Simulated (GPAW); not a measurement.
# TiO₂: electron bands

A single layer of TiO₂ with a hexagonal cell, 1.9 Å from its lowest to its highest nuclei; a = 2.984 Å in the plane. The plot shows bands calculated in GPAW with the PBE functional (a plane-wave cutoff of 600 eV). Dots are the computed points. Zero is the top of the valence band.

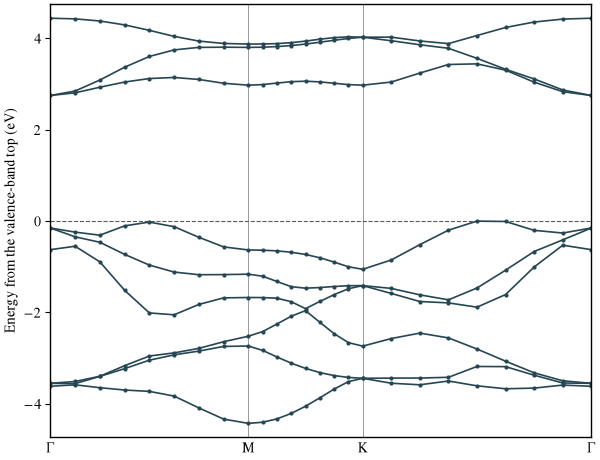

Along this path the valence-band top lies between Γ and K (about 50 % of the way from Γ) and the conduction-band bottom at Γ. That makes an indirect gap of 2.75 eV. Vertical transitions start at 2.90 eV, at Γ. The top valence bands (6 of them) reach down to −4.4 eV. Gaps from PBE tend to fall short of measured ones, often by a third or more.

Measured cost of this study's runs, whether or not they are used above (GPAW, PBE, TiO2, 3 atoms, cutoff 600 eV), all on 8 MPI ranks of Arm Neoverse V1, shared host:

| run | k-mesh | wall time |
| --- | --- | --- |
| SCF | 12×12×1 | 8.8 s |
| bands | – | 8.4 s |

Each time is that of one step. Some steps read the files of earlier runs, which need not all be listed here.
